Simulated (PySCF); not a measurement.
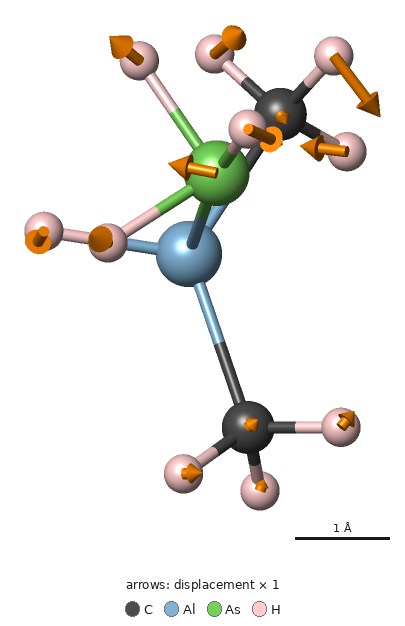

A relaxation of C2H10AlAs. The starting structure is drawn; orange arrows show the displacements, at their true length. The two geometries are superimposed by the best rigid fit.

Style: ball-and-stick. Shown from a free direction.

The start comes from GFN2-xTB. Its atoms were then displaced at random by about 0.01 Å.

Method: PBE0-D3(BJ)/def2-SVP geometry optimisation, gas phase (PySCF). 

Which element moves most?

Hydrogen: up to 0.84 Å, against 0.56 Å for arsenic.

What happened in the run?

The atom that moves furthest after the best rigid fit is an H atom (0.84 Å). By element the largest moves are H 0.84 Å, As 0.56 Å, C 0.15 Å, Al 0.08 Å. Near-neighbour distances that change, for instance: Al–As 2.772 → 2.668 Å, As–H 1.453 → 1.513 Å, As–H 1.477 → 1.512 Å, C–H 1.078 → 1.103 Å. Bond angles that change, for instance: Al–As–H 172.7° → 122.0°, Al–As–H 91.4° → 120.6°, Al–As–H 93.8° → 118.3°. Among other motions, groups turn about Al–C by about 55°. Over 26 geometry steps the energy falls by 0.528 eV. Cost: 5.1 min on 1 thread of Arm Neoverse N1, on a shared host.
